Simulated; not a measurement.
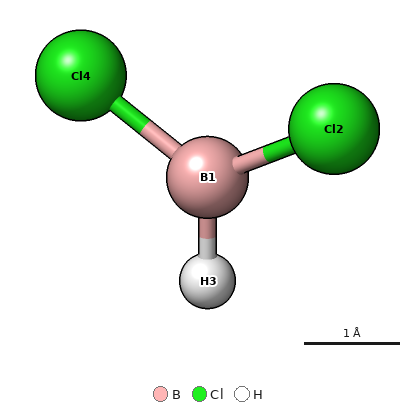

The input geometry (ball-and-stick view, seen at a tilt; atoms are numbered from 1 in the order of the input). Bond lengths as drawn: B–Cl 1.74 Å and B–H 1.18 Å.

BHCl2: molecular dynamics (part 1 of 5)

System: BHCl2.
Method: RKS B3LYP/def2-TZVP.

It belongs to a series of runs on one base structure; here: dynamics from the start. Figures and captions count atoms from 1; the log counts them from 0 in places.

The input
```yaml
crystal:
  periodic: [false, false, false]
  atoms:
    - { symbol: B, position_ang: [-0.029294, 0.0, 0.016903] }
    - { symbol: Cl, position_ang: [-0.014076, 0.0, 1.759755] }
    - { symbol: H, position_ang: [0.994118, 0.0, -0.573971] }
    - { symbol: Cl, position_ang: [-1.531048, 0.0, -0.867687] }
basis:
  gaussian: { orbitals: def2-TZVP }
hamiltonian:
  xc: b3lyp
md:
  timestep: 0.5
  n_steps: 150
  ensemble: nvt_nose_hoover
  temperature: 300.0
  initial_velocities: maxwell_boltzmann
  seed: 328891
  nose_hoover: { tau: 300.0, chain_length: 5 }
  temperature_schedule:
    - { n_steps: 37, end_temperature: 300.0 }
    - { n_steps: 113, end_temperature: 10.0 }
```

Run as:
```bash
dft run input.yaml --threads 2 --pin off --max-ram 3072MiB --backend cpu --events-out ev --progress --plain --runs-dir out
```

The program's output
```
Engine: dft, aarch64-unknown-linux-gnu
Functional definition: B3LYP
  parameter a0 = 0.2
  parameter ax = 0.72
  parameter ac = 0.81
  exchange = (1 - a0 - ax)*slater_x + ax*b88_x + a0*exact_x
  correlation = (1 - ac)*vwn_rpa_c + ac*lyp_c
739 factors; their error is unknown
mean field evaluation 1: about -25740.8903 eV, gradient 1.7e1 eV
mean field evaluation 2: about -25740.7883 eV, gradient 1.9e1 eV
mean field evaluation 4: about -25741.7060 eV, gradient 8.5e-1 eV
mean field evaluation 8: about -25741.7647 eV, gradient 1.1e-1 eV
mean field -25741.76472328 eV, -945.9924051859 hartree, gradient 5.3e-5 eV, S^2 0.000000; 0 other end points of the search recorded, 0 dependent functions left out
the calculation of the forces begins
reference -25741.76494659 eV, -945.9924133922 hartree; 20, 20 occupied and 91, 91 virtual orbitals, 739 factors
md step     0: t =     0.00 fs  T =   300.0 K (target 300.0 K)  F+E_penalty+E_count = -25741.76472328 eV  E_kin = 0.077556 eV  conserved = -25741.68716729 eV  (26 SCF iters)
these checks for a lower state are left out or cut short: starts, cluster_reference, orbital_swaps, neighbouring_geometries, increment
739 factors; their error is unknown
mean field evaluation 16: about -25741.7054 eV, gradient 4.6e-1 eV
mean field -25741.76325753 eV, -945.9923513205 hartree, gradient 8.5e-6 eV, S^2 0.000000; 0 other end points of the search recorded, 0 dependent functions left out
the calculation of the forces begins
reference -25741.76348074 eV, -945.9923595231 hartree; 20, 20 occupied and 91, 91 virtual orbitals, 739 factors
md step     1: t =     0.50 fs  T =   294.4 K (target 300.0 K)  F+E_penalty+E_count = -25741.76325753 eV  E_kin = 0.076103 eV  conserved = -25741.68715419 eV  (30 SCF iters)
[... from here on the SCF iterations and repeated set-up lines of each step are left out, up to the last step ...]
md step     2: t =     1.00 fs  T =   278.7 K (target 300.0 K)  F+E_penalty+E_count = -25741.75915547 eV  E_kin = 0.072054 eV  conserved = -25741.68710189 eV  (30 SCF iters)
md step     3: t =     1.50 fs  T =   256.2 K (target 300.0 K)  F+E_penalty+E_count = -25741.75326525 eV  E_kin = 0.066244 eV  conserved = -25741.68702139 eV  (30 SCF iters)
md step     4: t =     2.00 fs  T =   231.8 K (target 300.0 K)  F+E_penalty+E_count = -25741.74686321 eV  E_kin = 0.059928 eV  conserved = -25741.68693505 eV  (29 SCF iters)
md step     5: t =     2.50 fs  T =   210.6 K (target 300.0 K)  F+E_penalty+E_count = -25741.74130306 eV  E_kin = 0.054433 eV  conserved = -25741.68687016 eV  (29 SCF iters)
md step     6: t =     3.00 fs  T =   196.3 K (target 300.0 K)  F+E_penalty+E_count = -25741.73759725 eV  E_kin = 0.050750 eV  conserved = -25741.68684803 eV  (29 SCF iters)
md step     7: t =     3.50 fs  T =   190.4 K (target 300.0 K)  F+E_penalty+E_count = -25741.73609071 eV  E_kin = 0.049217 eV  conserved = -25741.68687493 eV  (29 SCF iters)
md step     8: t =     4.00 fs  T =   191.2 K (target 300.0 K)  F+E_penalty+E_count = -25741.73636485 eV  E_kin = 0.049427 eV  conserved = -25741.68693921 eV  (30 SCF iters)
md step     9: t =     4.50 fs  T =   195.0 K (target 300.0 K)  F+E_penalty+E_count = -25741.73741389 eV  E_kin = 0.050399 eV  conserved = -25741.68701684 eV  (30 SCF iters)
md step    10: t =     5.00 fs  T =   197.0 K (target 300.0 K)  F+E_penalty+E_count = -25741.73801256 eV  E_kin = 0.050933 eV  conserved = -25741.68708167 eV  (30 SCF iters)
md step    11: t =     5.50 fs  T =   193.4 K (target 300.0 K)  F+E_penalty+E_count = -25741.73712074 eV  E_kin = 0.050009 eV  conserved = -25741.68711500 eV  (30 SCF iters)
md step    12: t =     6.00 fs  T =   182.1 K (target 300.0 K)  F+E_penalty+E_count = -25741.73417939 eV  E_kin = 0.047073 eV  conserved = -25741.68711021 eV  (30 SCF iters)
md step    13: t =     6.50 fs  T =   163.1 K (target 300.0 K)  F+E_penalty+E_count = -25741.72922352 eV  E_kin = 0.042156 eV  conserved = -25741.68707198 eV  (30 SCF iters)
md step    14: t =     7.00 fs  T =   138.5 K (target 300.0 K)  F+E_penalty+E_count = -25741.72281861 eV  E_kin = 0.035812 eV  conserved = -25741.68701231 eV  (30 SCF iters)
md step    15: t =     7.50 fs  T =   111.9 K (target 300.0 K)  F+E_penalty+E_count = -25741.71587889 eV  E_kin = 0.028939 eV  conserved = -25741.68694595 eV  (30 SCF iters)
md step    16: t =     8.00 fs  T =    87.3 K (target 300.0 K)  F+E_penalty+E_count = -25741.70943818 eV  E_kin = 0.022559 eV  conserved = -25741.68688638 eV  (30 SCF iters)
md step    17: t =     8.50 fs  T =    68.1 K (target 300.0 K)  F+E_penalty+E_count = -25741.70443227 eV  E_kin = 0.017595 eV  conserved = -25741.68684431 eV  (26 SCF iters)
md step    18: t =     9.00 fs  T =    56.9 K (target 300.0 K)  F+E_penalty+E_count = -25741.70152619 eV  E_kin = 0.014708 eV  conserved = -25741.68682639 eV  (24 SCF iters)
md step    19: t =     9.50 fs  T =    54.8 K (target 300.0 K)  F+E_penalty+E_count = -25741.70100411 eV  E_kin = 0.014178 eV  conserved = -25741.68683523 eV  (23 SCF iters)
md step    20: t =    10.00 fs  T =    61.4 K (target 300.0 K)  F+E_penalty+E_count = -25741.70272603 eV  E_kin = 0.015866 eV  conserved = -25741.68686934 eV  (23 SCF iters)
md step    21: t =    10.50 fs  T =    74.4 K (target 300.0 K)  F+E_penalty+E_count = -25741.70615256 eV  E_kin = 0.019240 eV  conserved = -25741.68692314 eV  (30 SCF iters)
md step    22: t =    11.00 fs  T =    90.8 K (target 300.0 K)  F+E_penalty+E_count = -25741.71043704 eV  E_kin = 0.023461 eV  conserved = -25741.68698699 eV  (30 SCF iters)
md step    23: t =    11.50 fs  T =   106.6 K (target 300.0 K)  F+E_penalty+E_count = -25741.71458212 eV  E_kin = 0.027547 eV  conserved = -25741.68704795 eV  (30 SCF iters)
md step    24: t =    12.00 fs  T =   118.3 K (target 300.0 K)  F+E_penalty+E_count = -25741.71764764 eV  E_kin = 0.030571 eV  conserved = -25741.68709142 eV  (30 SCF iters)
md step    25: t =    12.50 fs  T =   123.4 K (target 300.0 K)  F+E_penalty+E_count = -25741.71898077 eV  E_kin = 0.031893 eV  conserved = -25741.68710429 eV  (30 SCF iters)
md step    26: t =    13.00 fs  T =   121.3 K (target 300.0 K)  F+E_penalty+E_count = -25741.71841651 eV  E_kin = 0.031356 eV  conserved = -25741.68707949 eV  (30 SCF iters)
md step    27: t =    13.50 fs  T =   113.6 K (target 300.0 K)  F+E_penalty+E_count = -25741.71637930 eV  E_kin = 0.029380 eV  conserved = -25741.68702037 eV  (30 SCF iters)
md step    28: t =    14.00 fs  T =   104.1 K (target 300.0 K)  F+E_penalty+E_count = -25741.71382107 eV  E_kin = 0.026901 eV  conserved = -25741.68694253 eV  (30 SCF iters)
md step    29: t =    14.50 fs  T =    97.2 K (target 300.0 K)  F+E_penalty+E_count = -25741.71197189 eV  E_kin = 0.025126 eV  conserved = -25741.68687075 eV  (31 SCF iters)
md step    30: t =    15.00 fs  T =    97.3 K (target 300.0 K)  F+E_penalty+E_count = -25741.71195518 eV  E_kin = 0.025152 eV  conserved = -25741.68683054 eV  (24 SCF iters)
md step    31: t =    15.50 fs  T =   106.7 K (target 300.0 K)  F+E_penalty+E_count = -25741.71439666 eV  E_kin = 0.027588 eV  conserved = -25741.68683757 eV  (24 SCF iters)
md step    32: t =    16.00 fs  T =   125.0 K (target 300.0 K)  F+E_penalty+E_count = -25741.71918599 eV  E_kin = 0.032327 eV  conserved = -25741.68689055 eV  (30 SCF iters)
md step    33: t =    16.50 fs  T =   149.2 K (target 300.0 K)  F+E_penalty+E_count = -25741.72549684 eV  E_kin = 0.038560 eV  conserved = -25741.68697168 eV  (30 SCF iters)
md step    34: t =    17.00 fs  T =   174.2 K (target 300.0 K)  F+E_penalty+E_count = -25741.73205773 eV  E_kin = 0.045042 eV  conserved = -25741.68705472 eV  (30 SCF iters)
md step    35: t =    17.50 fs  T =   195.3 K (target 300.0 K)  F+E_penalty+E_count = -25741.73755516 eV  E_kin = 0.050483 eV  conserved = -25741.68711554 eV  (29 SCF iters)
md step    36: t =    18.00 fs  T =   208.6 K (target 300.0 K)  F+E_penalty+E_count = -25741.74100971 eV  E_kin = 0.053919 eV  conserved = -25741.68713996 eV  (26 SCF iters)
md step    37: t =    18.50 fs  T =   212.5 K (target 300.0 K)  F+E_penalty+E_count = -25741.74200354 eV  E_kin = 0.054932 eV  conserved = -25741.68712619 eV  (30 SCF iters)
md step    38: t =    19.00 fs  T =   207.7 K (target 298.7 K)  F+E_penalty+E_count = -25741.74071837 eV  E_kin = 0.053696 eV  conserved = -25741.68708244 eV  (30 SCF iters)
md step    39: t =    19.50 fs  T =   196.7 K (target 296.2 K)  F+E_penalty+E_count = -25741.73781555 eV  E_kin = 0.050859 eV  conserved = -25741.68702234 eV  (30 SCF iters)
md step    40: t =    20.00 fs  T =   183.1 K (target 293.6 K)  F+E_penalty+E_count = -25741.73422610 eV  E_kin = 0.047336 eV  conserved = -25741.68696067 eV  (30 SCF iters)
md step    41: t =    20.50 fs  T =   170.5 K (target 291.0 K)  F+E_penalty+E_count = -25741.73091857 eV  E_kin = 0.044084 eV  conserved = -25741.68690990 eV  (30 SCF iters)
md step    42: t =    21.00 fs  T =   162.1 K (target 288.5 K)  F+E_penalty+E_count = -25741.72869559 eV  E_kin = 0.041897 eV  conserved = -25741.68687933 eV  (30 SCF iters)
md step    43: t =    21.50 fs  T =   159.6 K (target 285.9 K)  F+E_penalty+E_count = -25741.72804408 eV  E_kin = 0.041255 eV  conserved = -25741.68687396 eV  (30 SCF iters)
md step    44: t =    22.00 fs  T =   163.4 K (target 283.3 K)  F+E_penalty+E_count = -25741.72905207 eV  E_kin = 0.042247 eV  conserved = -25741.68689467 eV  (30 SCF iters)
md step    45: t =    22.50 fs  T =   172.3 K (target 280.8 K)  F+E_penalty+E_count = -25741.73139405 eV  E_kin = 0.044551 eV  conserved = -25741.68693821 eV  (30 SCF iters)
md step    46: t =    23.00 fs  T =   183.7 K (target 278.2 K)  F+E_penalty+E_count = -25741.73438530 eV  E_kin = 0.047489 eV  conserved = -25741.68699719 eV  (30 SCF iters)
md step    47: t =    23.50 fs  T =   194.0 K (target 275.6 K)  F+E_penalty+E_count = -25741.73710390 eV  E_kin = 0.050150 eV  conserved = -25741.68706023 eV  (30 SCF iters)
md step    48: t =    24.00 fs  T =   199.5 K (target 273.1 K)  F+E_penalty+E_count = -25741.73857450 eV  E_kin = 0.051574 eV  conserved = -25741.68711314 eV  (30 SCF iters)
md step    49: t =    24.50 fs  T =   197.2 K (target 270.5 K)  F+E_penalty+E_count = -25741.73799457 eV  E_kin = 0.050972 eV  conserved = -25741.68714117 eV  (30 SCF iters)
md step    50: t =    25.00 fs  T =   185.5 K (target 267.9 K)  F+E_penalty+E_count = -25741.73496425 eV  E_kin = 0.047957 eV  conserved = -25741.68713298 eV  (30 SCF iters)
md step    51: t =    25.50 fs  T =   165.2 K (target 265.4 K)  F+E_penalty+E_count = -25741.72965759 eV  E_kin = 0.042703 eV  conserved = -25741.68708534 eV  (30 SCF iters)
md step    52: t =    26.00 fs  T =   139.2 K (target 262.8 K)  F+E_penalty+E_count = -25741.72286232 eV  E_kin = 0.035991 eV  conserved = -25741.68700704 eV  (29 SCF iters)
md step    53: t =    26.50 fs  T =   112.4 K (target 260.2 K)  F+E_penalty+E_count = -25741.71583312 eV  E_kin = 0.029055 eV  conserved = -25741.68691895 eV  (29 SCF iters)
md step    54: t =    27.00 fs  T =    90.0 K (target 257.7 K)  F+E_penalty+E_count = -25741.70996229 eV  E_kin = 0.023258 eV  conserved = -25741.68684836 eV  (27 SCF iters)
md step    55: t =    27.50 fs  T =    76.1 K (target 255.1 K)  F+E_penalty+E_count = -25741.70635697 eV  E_kin = 0.019685 eV  conserved = -25741.68681899 eV  (30 SCF iters)
md step    56: t =    28.00 fs  T =    72.7 K (target 252.5 K)  F+E_penalty+E_count = -25741.70547760 eV  E_kin = 0.018787 eV  conserved = -25741.68684044 eV  (24 SCF iters)
md step    57: t =    28.50 fs  T =    78.3 K (target 250.0 K)  F+E_penalty+E_count = -25741.70699161 eV  E_kin = 0.020240 eV  conserved = -25741.68690389 eV  (29 SCF iters)
md step    58: t =    29.00 fs  T =    89.3 K (target 247.4 K)  F+E_penalty+E_count = -25741.70990767 eV  E_kin = 0.023077 eV  conserved = -25741.68698618 eV  (29 SCF iters)
md step    59: t =    29.50 fs  T =   100.7 K (target 244.8 K)  F+E_penalty+E_count = -25741.71293007 eV  E_kin = 0.026030 eV  conserved = -25741.68705989 eV  (30 SCF iters)
md step    60: t =    30.00 fs  T =   108.1 K (target 242.3 K)  F+E_penalty+E_count = -25741.71488215 eV  E_kin = 0.027942 eV  conserved = -25741.68710379 eV  (30 SCF iters)
md step    61: t =    30.50 fs  T =   108.7 K (target 239.7 K)  F+E_penalty+E_count = -25741.71504066 eV  E_kin = 0.028100 eV  conserved = -25741.68710872 eV  (30 SCF iters)
md step    62: t =    31.00 fs  T =   102.1 K (target 237.1 K)  F+E_penalty+E_count = -25741.71328798 eV  E_kin = 0.026383 eV  conserved = -25741.68707772 eV  (30 SCF iters)
md step    63: t =    31.50 fs  T =    89.9 K (target 234.6 K)  F+E_penalty+E_count = -25741.71007487 eV  E_kin = 0.023230 eV  conserved = -25741.68702229 eV  (30 SCF iters)
md step    64: t =    32.00 fs  T =    75.3 K (target 232.0 K)  F+E_penalty+E_count = -25741.70624768 eV  E_kin = 0.019471 eV  conserved = -25741.68695745 eV  (29 SCF iters)
md step    65: t =    32.50 fs  T =    62.3 K (target 229.4 K)  F+E_penalty+E_count = -25741.70281428 eV  E_kin = 0.016100 eV  conserved = -25741.68689773 eV  (30 SCF iters)
md step    66: t =    33.00 fs  T =    54.3 K (target 226.9 K)  F+E_penalty+E_count = -25741.70071240 eV  E_kin = 0.014044 eV  conserved = -25741.68685470 eV  (24 SCF iters)
md step    67: t =    33.50 fs  T =    54.1 K (target 224.3 K)  F+E_penalty+E_count = -25741.70062170 eV  E_kin = 0.013975 eV  conserved = -25741.68683599 eV  (23 SCF iters)
md step    68: t =    34.00 fs  T =    62.6 K (target 221.7 K)  F+E_penalty+E_count = -25741.70283862 eV  E_kin = 0.016186 eV  conserved = -25741.68684491 eV  (24 SCF iters)
md step    69: t =    34.50 fs  T =    79.4 K (target 219.2 K)  F+E_penalty+E_count = -25741.70722144 eV  E_kin = 0.020536 eV  conserved = -25741.68688047 eV  (30 SCF iters)
md step    70: t =    35.00 fs  T =   102.4 K (target 216.6 K)  F+E_penalty+E_count = -25741.71320639 eV  E_kin = 0.026469 eV  conserved = -25741.68693745 eV  (30 SCF iters)
md step    71: t =    35.50 fs  T =   128.0 K (target 214.0 K)  F+E_penalty+E_count = -25741.71989418 eV  E_kin = 0.033094 eV  conserved = -25741.68700632 eV  (29 SCF iters)
md step    72: t =    36.00 fs  T =   152.2 K (target 211.5 K)  F+E_penalty+E_count = -25741.72620496 eV  E_kin = 0.039344 eV  conserved = -25741.68707400 eV  (30 SCF iters)
md step    73: t =    36.50 fs  T =   170.9 K (target 208.9 K)  F+E_penalty+E_count = -25741.73108974 eV  E_kin = 0.044186 eV  conserved = -25741.68712517 eV  (26 SCF iters)
md step    74: t =    37.00 fs  T =   181.3 K (target 206.3 K)  F+E_penalty+E_count = -25741.73377249 eV  E_kin = 0.046858 eV  conserved = -25741.68714551 eV  (30 SCF iters)
md step    75: t =    37.50 fs  T =   182.1 K (target 203.8 K)  F+E_penalty+E_count = -25741.73397144 eV  E_kin = 0.047086 eV  conserved = -25741.68712603 eV  (30 SCF iters)
md step    76: t =    38.00 fs  T =   174.9 K (target 201.2 K)  F+E_penalty+E_count = -25741.73203042 eV  E_kin = 0.045212 eV  conserved = -25741.68706806 eV  (29 SCF iters)
md step    77: t =    38.50 fs  T =   163.1 K (target 198.6 K)  F+E_penalty+E_count = -25741.72888735 eV  E_kin = 0.042160 eV  conserved = -25741.68698586 eV  (29 SCF iters)
md step    78: t =    39.00 fs  T =   151.7 K (target 196.1 K)  F+E_penalty+E_count = -25741.72584468 eV  E_kin = 0.039207 eV  conserved = -25741.68690436 eV  (28 SCF iters)
md step    79: t =    39.50 fs  T =   145.5 K (target 193.5 K)  F+E_penalty+E_count = -25741.72418037 eV  E_kin = 0.037604 eV  conserved = -25741.68685110 eV  (29 SCF iters)
md step    80: t =    40.00 fs  T =   147.6 K (target 190.9 K)  F+E_penalty+E_count = -25741.72472399 eV  E_kin = 0.038162 eV  conserved = -25741.68684513 eV  (29 SCF iters)
md step    81: t =    40.50 fs  T =   158.5 K (target 188.4 K)  F+E_penalty+E_count = -25741.72756572 eV  E_kin = 0.040968 eV  conserved = -25741.68688850 eV  (29 SCF iters)
md step    82: t =    41.00 fs  T =   175.5 K (target 185.8 K)  F+E_penalty+E_count = -25741.73202547 eV  E_kin = 0.045360 eV  conserved = -25741.68696523 eV  (29 SCF iters)
md step    83: t =    41.50 fs  T =   194.0 K (target 183.2 K)  F+E_penalty+E_count = -25741.73689584 eV  E_kin = 0.050157 eV  conserved = -25741.68704876 eV  (31 SCF iters)
md step    84: t =    42.00 fs  T =   209.1 K (target 180.7 K)  F+E_penalty+E_count = -25741.74084991 eV  E_kin = 0.054058 eV  conserved = -25741.68711296 eV  (30 SCF iters)
md step    85: t =    42.50 fs  T =   216.8 K (target 178.1 K)  F+E_penalty+E_count = -25741.74284753 eV  E_kin = 0.056039 eV  conserved = -25741.68714117 eV  (30 SCF iters)
md step    86: t =    43.00 fs  T =   215.1 K (target 175.5 K)  F+E_penalty+E_count = -25741.74240193 eV  E_kin = 0.055617 eV  conserved = -25741.68712956 eV  (30 SCF iters)
md step    87: t =    43.50 fs  T =   204.7 K (target 173.0 K)  F+E_penalty+E_count = -25741.73965030 eV  E_kin = 0.052921 eV  conserved = -25741.68708519 eV  (30 SCF iters)
md step    88: t =    44.00 fs  T =   188.0 K (target 170.4 K)  F+E_penalty+E_count = -25741.73525217 eV  E_kin = 0.048597 eV  conserved = -25741.68702175 eV  (30 SCF iters)
md step    89: t =    44.50 fs  T =   168.7 K (target 167.8 K)  F+E_penalty+E_count = -25741.73018193 eV  E_kin = 0.043603 eV  conserved = -25741.68695434 eV  (30 SCF iters)
md step    90: t =    45.00 fs  T =   150.8 K (target 165.3 K)  F+E_penalty+E_count = -25741.72548977 eV  E_kin = 0.038977 eV  conserved = -25741.68689654 eV  (30 SCF iters)
md step    91: t =    45.50 fs  T =   137.8 K (target 162.7 K)  F+E_penalty+E_count = -25741.72208405 eV  E_kin = 0.035617 eV  conserved = -25741.68685845 eV  (26 SCF iters)
md step    92: t =    46.00 fs  T =   132.0 K (target 160.1 K)  F+E_penalty+E_count = -25741.72056656 eV  E_kin = 0.034119 eV  conserved = -25741.68684601 eV  (23 SCF iters)
md step    93: t =    46.50 fs  T =   134.1 K (target 157.6 K)  F+E_penalty+E_count = -25741.72113396 eV  E_kin = 0.034679 eV  conserved = -25741.68686095 eV  (31 SCF iters)
md step    94: t =    47.00 fs  T =   143.4 K (target 155.0 K)  F+E_penalty+E_count = -25741.72354864 eV  E_kin = 0.037061 eV  conserved = -25741.68690081 eV  (30 SCF iters)
md step    95: t =    47.50 fs  T =   157.2 K (target 152.4 K)  F+E_penalty+E_count = -25741.72717967 eV  E_kin = 0.040642 eV  conserved = -25741.68695893 eV  (30 SCF iters)
md step    96: t =    48.00 fs  T =   172.2 K (target 149.9 K)  F+E_penalty+E_count = -25741.73111293 eV  E_kin = 0.044519 eV  conserved = -25741.68702441 eV  (30 SCF iters)
```

The B3LYP/def2-TZVP dynamics run behind this (4 atoms in its input) took 3 min of wall time on 2 threads of Arm Neoverse V2, with a peak memory of 0.17 GiB. The host was shared with other jobs. The program was a development build.
